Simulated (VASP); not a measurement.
# A VASP study of LiCl (r2SCAN + rVV10): structure first, properties next

Wanted: the relaxed cell of LiCl and its properties. The steps: full relaxation (r2SCAN + rVV10), second relaxation, single point with fields (r2SCAN + rVV10), bands along the symmetry lines (r2SCAN + rVV10), density of states (r2SCAN + rVV10), response to an electric field (r2SCAN + rVV10) and optical spectrum (r2SCAN + rVV10). Left out of this account: 1 further run (phonons: its modes failed a check). The start is a cell from a database of measured crystal structures.

Program: VASP 6.6.1. Level of theory: r2SCAN with rVV10; plane waves and PAW (Li_sv, Cl). Results are calculated unless marked as measured.

## Step 1: The starting structure

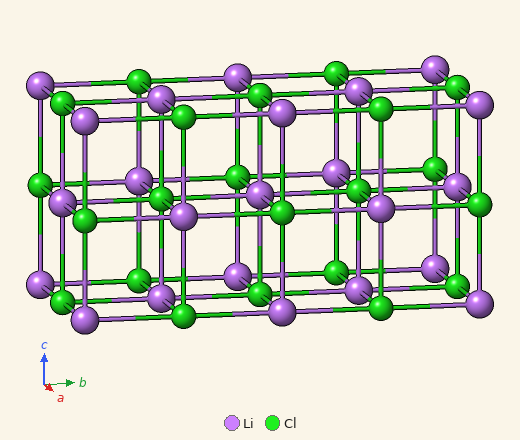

The cell as given, slightly off an axis (lithium purple, chlorine green). 1×2×1 cells are drawn. This picture shows the conventional cell, with its axes. Some periodic images of atoms are drawn too.

Coordinates:

```xyz
2
Lattice="0.0000 2.5715 2.5715 2.5715 0.0000 2.5715 2.5715 2.5715 0.0000" Properties=species:S:1:pos:R:3 pbc="T T T"
Li    0.0000    0.0000    0.0000
Cl    2.5715    2.5715    2.5715
```

## Step 2: Full relaxation (r2SCAN + rVV10)

Properties are meant for the cell that this level of theory prefers, so cell and atoms are relaxed first (ISIF = 3) until forces and stress are small; EDIFFG sets the threshold. r2SCAN adds the kinetic-energy density, costs more than a GGA and is run with LASPH. LUSE_VDW switches on a nonlocal correlation term for dispersion.

File INCAR:

```
SYSTEM = LiCl
PREC = Accurate
ENCUT = 650
EDIFF = 1E-06
NELM = 100
ISMEAR = 0
SIGMA = 0.05
LREAL = .FALSE.
ALGO = Normal
METAGGA = R2SCAN
LUSE_VDW = .TRUE.
IVDW_NL = 2
BPARAM = 11.95
CPARAM = 0.0093
LASPH = .TRUE.
NBANDS = 11
LORBIT = 11
LWAVE = .FALSE.
LCHARG = .FALSE.
KPAR = 2
IBRION = 2
NSW = 60
ISIF = 3
EDIFFG = -0.01
```

File POSCAR:

```
LiCl
1.0
    0.0000000000      2.5715000000      2.5715000000
    2.5715000000      0.0000000000      2.5715000000
    2.5715000000      2.5715000000      0.0000000000
Li Cl
1 1
Direct
    0.0000000000      0.0000000000      0.0000000000
    0.5000000000      0.5000000000      0.5000000000
```

File KPOINTS:

```
Automatic mesh
0
Gamma
8 8 8
0 0 0
```

PAW data sets: Li_sv and Cl (PBE family, release 64).

On the command line:

```sh
$ mpirun -np 2 vasp_std
```

The program printed:

```text
[banner, memory and clock lines left out]
running    2 mpi-ranks, on    1 nodes
 distrk:  each k-point on    1 cores,    2 groups
 distr:  one band on    1 cores,    1 groups

 POSCAR found type information on POSCAR LiCl
 POSCAR found :  2 types and       2 ions
|                                                                             |
|               ----> ADVICE to this user running VASP <----                  |
|                                                                             |
|     You have switched on vdW-DFT.                                           |
|     This routine was written and supplied by Jiri Klimes. We recommend      |
|     that you carefully read and cite the following publications:            |
|       J. Klimes, D.R. Bowler, A. Michelides                                 |
|          J. Phys.: Cond Matt. 22 022201 (2010)                              |
|       J. Klimes, D.R. Bowler, A. Michelides                                 |
|          Phys. Rev. B. 83, 195131 (2011)                                    |
|     and references therein.                                                 |
|                                                                             |

|                                                                             |
|               ----> ADVICE to this user running VASP <----                  |
|                                                                             |
|     You enforced a specific xc type in the INCAR file but a different       |
|     [... a line on the potential file left out ...]
|     I HOPE YOU KNOW WHAT YOU ARE DOING!                                     |
|                                                                             |

 LDA part: xc-table for (None), standard interpolation
 POSCAR, INCAR and KPOINTS ok, starting setup
 FFT: planning ... GRIDC
 FFT: planning ... GRID_SOFT
 FFT: planning ... GRID
 WAVECAR not read
 entering main loop
       N       E                     dE             d eps       ncg     rms          rms(c)
Total rVV10 correction in eV:      0.2482442    10.2462457
Total rVV10 correction in eV:      0.2482442    10.2462457
DAV:   1     0.400354081769E+02    0.40035E+02   -0.46779E+03   638   0.996E+02
DAV:   2    -0.112151542821E+02   -0.51251E+02   -0.49139E+02   794   0.169E+02
DAV:   3    -0.142051859591E+02   -0.29900E+01   -0.29804E+01   843   0.427E+01
DAV:   4    -0.142985703748E+02   -0.93384E-01   -0.93313E-01   938   0.719E+00
DAV:   5    -0.142993640883E+02   -0.79371E-03   -0.79370E-03   843   0.670E-01    0.256E+00
Total rVV10 correction in eV:      0.2566993    10.2462462
Total rVV10 correction in eV:      0.2566993    10.2462462
DAV:   6    -0.123164863763E+02    0.19829E+01   -0.46756E-01   861   0.572E+00    0.238E+00
Total rVV10 correction in eV:      0.2738365    10.2462463
Total rVV10 correction in eV:      0.2738365    10.2462463
DAV:   7    -0.123157232784E+02    0.76310E-03   -0.17174E-01   749   0.263E+00    0.714E-01
Total rVV10 correction in eV:      0.2678791    10.2462463
Total rVV10 correction in eV:      0.2678791    10.2462463
DAV:   8    -0.123139123326E+02    0.18109E-02   -0.46685E-02   820   0.122E+00    0.725E-01
Total rVV10 correction in eV:      0.2737994    10.2462463
Total rVV10 correction in eV:      0.2737994    10.2462463
DAV:   9    -0.123116178139E+02    0.22945E-02   -0.86473E-03   779   0.733E-01    0.715E-02
Total rVV10 correction in eV:      0.2740690    10.2462463
Total rVV10 correction in eV:      0.2740690    10.2462463
DAV:  10    -0.123117290849E+02   -0.11127E-03   -0.63915E-04   818   0.236E-01    0.322E-02
Total rVV10 correction in eV:      0.2740584    10.2462463
Total rVV10 correction in eV:      0.2740584    10.2462463
DAV:  11    -0.123118152656E+02   -0.86181E-04   -0.42550E-05   845   0.485E-02    0.184E-02
Total rVV10 correction in eV:      0.2740868    10.2462462
Total rVV10 correction in eV:      0.2740868    10.2462462
DAV:  12    -0.123118547334E+02   -0.39468E-04   -0.30149E-06   769   0.155E-02    0.973E-03
Total rVV10 correction in eV:      0.2740873    10.2462462
Total rVV10 correction in eV:      0.2740873    10.2462462
DAV:  13    -0.123118586016E+02   -0.38682E-05   -0.15464E-07   468   0.311E-03    0.533E-03
Total rVV10 correction in eV:      0.2740907    10.2462462
Total rVV10 correction in eV:      0.2740907    10.2462462
DAV:  14    -0.123118615415E+02   -0.29399E-05   -0.13617E-07   424   0.262E-03    0.330E-04
Total rVV10 correction in eV:      0.2740928    10.2462462
Total rVV10 correction in eV:      0.2740928    10.2462462
DAV:  15    -0.123118593093E+02    0.22322E-05   -0.20505E-08   403   0.132E-03    0.324E-04
Total rVV10 correction in eV:      0.2740924    10.2462462
Total rVV10 correction in eV:      0.2740924    10.2462462
DAV:  16    -0.123118594172E+02   -0.10786E-06   -0.40612E-09   409   0.591E-04
Total rVV10 correction in eV:      0.2740922    10.2462462
Total rVV10 correction in eV:      0.2740922    10.2462462
Total rVV10 correction in eV:      0.2740924    10.2462462
Total rVV10 correction in eV:      0.2740924    10.2462462
   1 F= -.12311859E+02 E0= -.12311859E+02  d E =-.123119E+02
 curvature:   0.00 expect dE= 0.000E+00 dE for cont linesearch  0.000E+00
 trial: gam= 0.00000 g(F)=  0.586E-64 g(S)=  0.960E-02 ort = 0.000E+00 (trialstep = 0.100E+01)
 search vector abs. value=  0.960E-02
 bond charge predicted
       N       E                     dE             d eps       ncg     rms          rms(c)
Total rVV10 correction in eV:      0.2745290    10.2462462
Total rVV10 correction in eV:      0.2745290    10.2462462
DAV:   1    -0.123476180984E+02   -0.35759E-01   -0.58626E-01   638   0.503E+00    0.119E+00
Total rVV10 correction in eV:      0.2717753    10.2462456
Total rVV10 correction in eV:      0.2717753    10.2462456
DAV:   2    -0.123229381098E+02    0.24680E-01   -0.53115E-02   817   0.155E+00    0.453E-01
Total rVV10 correction in eV:      0.2704704    10.2462456
Total rVV10 correction in eV:      0.2704704    10.2462456
DAV:   3    -0.123198964532E+02    0.30417E-02   -0.14481E-02   724   0.711E-01    0.278E-01
Total rVV10 correction in eV:      0.2705902    10.2462456
Total rVV10 correction in eV:      0.2705902    10.2462456
DAV:   4    -0.123197948940E+02    0.10156E-03   -0.31295E-04   785   0.158E-01    0.749E-02
Total rVV10 correction in eV:      0.2704988    10.2462456
Total rVV10 correction in eV:      0.2704988    10.2462456
DAV:   5    -0.123197661279E+02    0.28766E-04   -0.70748E-05   851   0.612E-02    0.215E-02
Total rVV10 correction in eV:      0.2704967    10.2462456
Total rVV10 correction in eV:      0.2704967    10.2462456
DAV:   6    -0.123197585257E+02    0.76021E-05   -0.22334E-06   752   0.134E-02    0.815E-03
Total rVV10 correction in eV:      0.2704958    10.2462456
Total rVV10 correction in eV:      0.2704958    10.2462456
DAV:   7    -0.123197573053E+02    0.12204E-05   -0.90953E-08   405   0.366E-03    0.422E-04
Total rVV10 correction in eV:      0.2704961    10.2462456
Total rVV10 correction in eV:      0.2704961    10.2462456
DAV:   8    -0.123197580595E+02   -0.75417E-06   -0.12200E-08   361   0.111E-03
Total rVV10 correction in eV:      0.2704956    10.2462456
Total rVV10 correction in eV:      0.2704956    10.2462456
Total rVV10 correction in eV:      0.2704957    10.2462456
Total rVV10 correction in eV:      0.2704957    10.2462456
   2 F= -.12319758E+02 E0= -.12319758E+02  d E =-.789864E-02
[...]
3 F= -.12321678E+02 E0= -.12321678E+02  d E =-.981826E-02
[...]
4 F= -.12321835E+02 E0= -.12321835E+02  d E =-.997518E-02
 curvature:   0.24 expect dE= 0.241E-03 dE for cont linesearch  0.241E-03
 ZBRENT: bracketing found
 ZBRENT: interpolating
 opt :   1.8766  next Energy=   -12.322161 (dE=-0.103E-01)
 bond charge predicted
       N       E                     dE             d eps       ncg     rms          rms(c)
Total rVV10 correction in eV:      0.2650781    10.2462451
Total rVV10 correction in eV:      0.2650781    10.2462451
DAV:   1    -0.123304313642E+02   -0.85967E-02   -0.16567E-01   638   0.266E+00    0.615E-01
Total rVV10 correction in eV:      0.2665596    10.2462452
Total rVV10 correction in eV:      0.2665596    10.2462452
DAV:   2    -0.123234964308E+02    0.69349E-02   -0.15488E-02   896   0.835E-01    0.245E-01
Total rVV10 correction in eV:      0.2672760    10.2462452
Total rVV10 correction in eV:      0.2672760    10.2462452
DAV:   3    -0.123224075075E+02    0.10889E-02   -0.39680E-03   703   0.374E-01    0.139E-01
Total rVV10 correction in eV:      0.2672477    10.2462452
Total rVV10 correction in eV:      0.2672477    10.2462452
DAV:   4    -0.123223775610E+02    0.29946E-04   -0.66494E-05   866   0.766E-02    0.475E-02
Total rVV10 correction in eV:      0.2672846    10.2462452
Total rVV10 correction in eV:      0.2672846    10.2462452
DAV:   5    -0.123223738891E+02    0.36720E-05   -0.12364E-05   859   0.290E-02    0.108E-02
Total rVV10 correction in eV:      0.2672839    10.2462452
Total rVV10 correction in eV:      0.2672839    10.2462452
DAV:   6    -0.123223774280E+02   -0.35389E-05   -0.75652E-07   593   0.744E-03    0.280E-03
Total rVV10 correction in eV:      0.2672869    10.2462452
Total rVV10 correction in eV:      0.2672869    10.2462452
DAV:   7    -0.123223768288E+02    0.59915E-06   -0.62276E-08   367   0.236E-03
Total rVV10 correction in eV:      0.2672871    10.2462452
Total rVV10 correction in eV:      0.2672871    10.2462452
Total rVV10 correction in eV:      0.2672870    10.2462452
Total rVV10 correction in eV:      0.2672870    10.2462452
   5 F= -.12322377E+02 E0= -.12322377E+02  d E =-.105174E-01
 curvature:  -0.48 expect dE=-0.204E-05 dE for cont linesearch -0.204E-05
 trial: gam=-0.02052 g(F)=  0.458E-61 g(S)=  0.422E-05 ort = 0.201E-03 (trialstep = 0.118E+01)
 search vector abs. value=  0.195E-08
 reached required accuracy - stopping structural energy minimisation
```

Run time: 5.6 min. Hardware: 2 MPI ranks of AMD EPYC 7R43, shared host; peak memory 0.48 GiB; 11 min of CPU time.

The logs omit lines about the potential files and the build; timing stands in the text.

OUTCAR, selected parts (step 2):

```text
ion  position               nearest neighbor table
   1  0.000  0.000  0.000-   2 2.57   2 2.57   2 2.57   2 2.57   2 2.57   2 2.57
   2  0.500  0.500  0.500-   1 2.57   1 2.57   1 2.57   1 2.57   1 2.57   1 2.57

  LATTYP: Found a face centered cubic cell.
 ALAT       =     5.1430000000

 Subroutine GETGRP returns: Found 48 space group operations
 (whereof 48 operations were pure point group operations)

The static configuration has the point symmetry O_h .

 Found     29 irreducible k-points:

   k-points           NKPTS =     29   k-points in BZ     NKDIM =     29   number of bands    NBANDS=     11

   dimension x,y,z NGX =    30 NGY =   30 NGZ =   30
   dimension x,y,z NGXF=    60 NGYF=   60 NGZF=   60

   ENCUT  =  650.0 eV  47.77 Ry    6.91 a.u.   7.56  7.56  7.56*2*pi/ulx,y,z

   NELECT =      10.0000    total number of electrons

 k-points in reciprocal lattice and weights: Automatic mesh
   0.00000000  0.00000000  0.00000000       0.002
   0.12500000  0.00000000  0.00000000       0.016
   0.25000000  0.00000000  0.00000000       0.016
   0.37500000  0.00000000  0.00000000       0.016
   0.50000000  0.00000000  0.00000000       0.008
   0.12500000  0.12500000  0.00000000       0.012
   0.25000000  0.12500000  0.00000000       0.047
   0.37500000  0.12500000  0.00000000       0.047
   0.50000000  0.12500000  0.00000000       0.047
[...]
-0.37500000  0.50000000  0.12500000       0.023
  -0.25000000  0.50000000  0.25000000       0.012

 average (electrostatic) potential at core
       1 -65.9599       2 -95.7112

 E-fermi :   0.9166

 k-point     1 :       0.0000    0.0000    0.0000
  band No.  band energies     occupation
      1     -44.1883      2.00000
      2     -13.6315      2.00000
      3       0.5132      2.00000
      4       0.5132      2.00000
      5       0.5132      2.00000
      6       8.0221      0.00000
      7      13.1685      0.00000
      8      13.1685      0.00000
      9      13.1685      0.00000
     10      15.9848      0.00000
    ...

 k-point     2 :       0.1250    0.0000    0.0000
  band No.  band energies     occupation
      1     -44.1879      2.00000
      2     -13.5467      2.00000
      3      -0.0412      2.00000
      4       0.4659      2.00000
      5       0.4659      2.00000
      6       8.4706      0.00000
      7      12.4469      0.00000
      8      13.1654      0.00000
      9      13.1656      0.00000
     10      14.5619      0.00000
    ...

 k-point     3 :       0.2500    0.0000    0.0000
  band No.  band energies     occupation
      1     -44.1868      2.00000
      2     -13.3296      2.00000
      3      -1.1736      2.00000
      4       0.3579      2.00000
      5       0.3579      2.00000
      6       8.7166      0.00000
      7      12.0617      0.00000
      8      12.0620      0.00000
      9      12.5527      0.00000
     10      15.3606      0.00000
    ...

  Total       -0.0076323     -0.0076323     -0.0076323      0.0000000      0.0000000     -0.0000000
  in kB       -0.3779481     -0.3779481     -0.3779481      0.0000000      0.0000000     -0.0000000
  external PRESSURE =      -0.3779481 kB  Pullay stress =       0.0000000 kB

  energy-cutoff  :      650.00
  volume of cell :       32.35
      direct lattice vectors                 reciprocal lattice vectors
    -0.000000000  2.529107740  2.529107740    -0.197698181  0.197698181  0.197698181
     2.529107740  0.000000000  2.529107740     0.197698181 -0.197698181  0.197698181
     2.529107740  2.529107740  0.000000000     0.197698181  0.197698181 -0.197698181

 POSITION                                       TOTAL-FORCE (eV/Angst)
 -----------------------------------------------------------------------------------
      0.00000      0.00000      0.00000        -0.000000     -0.000000     -0.000000
      2.52911      2.52911      2.52911         0.000000      0.000000      0.000000
 -----------------------------------------------------------------------------------
    total drift:                               -0.000000     -0.000000      0.000000

  FREE ENERGIE OF THE ION-ELECTRON SYSTEM (eV)
  ---------------------------------------------------
  free  energy   TOTEN  =       -12.3223768288 eV

  energy  without entropy=      -12.3223768288  energy(sigma->0) =      -12.32237683

 reached required accuracy - stopping structural energy minimisation

 total charge
# of ion       s       p       d       tot
------------------------------------------
    1        2.005   0.011   0.000   2.016
    2        1.596   3.629   0.000   5.225
--------------------------------------------------
tot          3.601   3.639   0.000   7.241

[... 3 further parts left out ...]
```

The gap is read on the k-mesh alone, so it is an upper bound where the band edges lie off the mesh. The PAW data sets were made with PBE, which is usual practice but a small mismatch for other functionals. The run keeps the 48 symmetry operations of its start, so it cannot find a distortion of lower symmetry.

The steps of the relaxation:

```
step  energy less that of the first step (eV)  largest force (eV/Å)  pressure (GPa)  volume (Å³)
   1                                   0.0000                0.0000           -1.72        34.01
   2                                  -0.0079                0.0000           -0.90        33.12
   3                                  -0.0098                0.0000           -0.44        32.71
   4                                  -0.0100                0.0000            0.59        31.90
   5                                  -0.0105                0.0000           -0.04        32.35
```

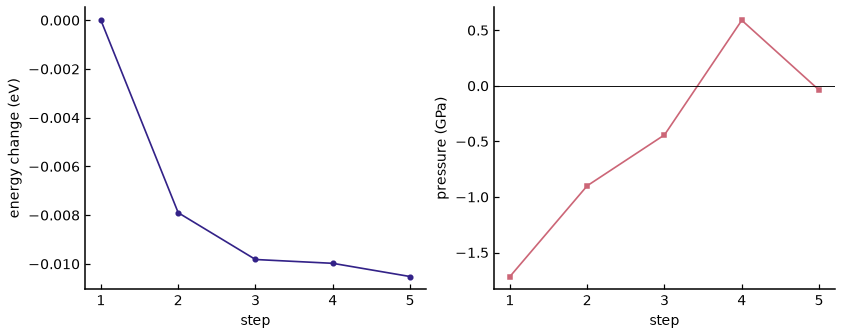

Energy and pressure along the relaxation.

```csv
"conventional cell, symmetrised",before,after,change
a (Å),5.143,5.058,-1.6 %
b (Å),5.143,5.058,-1.6 %
c (Å),5.143,5.058,-1.6 %
volume (Å³/atom),17.00,16.18,-4.9 %
```

Final coordinates:

```xyz
2
Lattice="0.0000 2.5291 2.5291 2.5291 0.0000 2.5291 2.5291 2.5291 0.0000" Properties=species:S:1:pos:R:3 pbc="T T T"
Li    0.0000    0.0000    0.0000
Cl    2.5291    2.5291    2.5291
```

This step gave:

```yaml
electrons: 10
bands: 11
irreducible_k_points: 29
symmetry_operations: 48
free_energy_toten: -12.32 eV
fermi_energy: 0.9166 eV
pressure: -0.03779 GPa
metallic: no
valence_top_at_k: 0, 0, 0
conduction_bottom_at_k: 0, 0, 0
least_direct_gap_at_k: 0, 0, 0
scf_cycles_over_all_ionic_steps: 45
gap_on_the_k_mesh: 7.509 eV
least_direct_gap_on_the_k_mesh: 7.509 eV
```

It ends with forces that vanish by symmetry and a pressure of -0.04 GPa. The volume lies -4.9 % from that of the database's start, which holds the thermal and zero-point expansion of its experiment.

(Part 1 of 5 ends here.)

[Lines on the potential files, build, host, timing and source positions are cut from VASP's logs without a mark.]

[Logs are printed without paths, hosts, clocks, repeated set-up lines and the standing remarks that a program may print on its own settings, such as how far it seeks lower states.]

[Hosts, paths, dates, database ids (printed as entryN), source tags and the programs' standing remarks are cut or masked in the printed files.]

[A measured line is paired with the nearest computed mode of its activity, which favours agreement.]

[In band tables of VASP the shares of atoms and orbitals are scaled to a sum of 1 inside the atoms' spheres.]
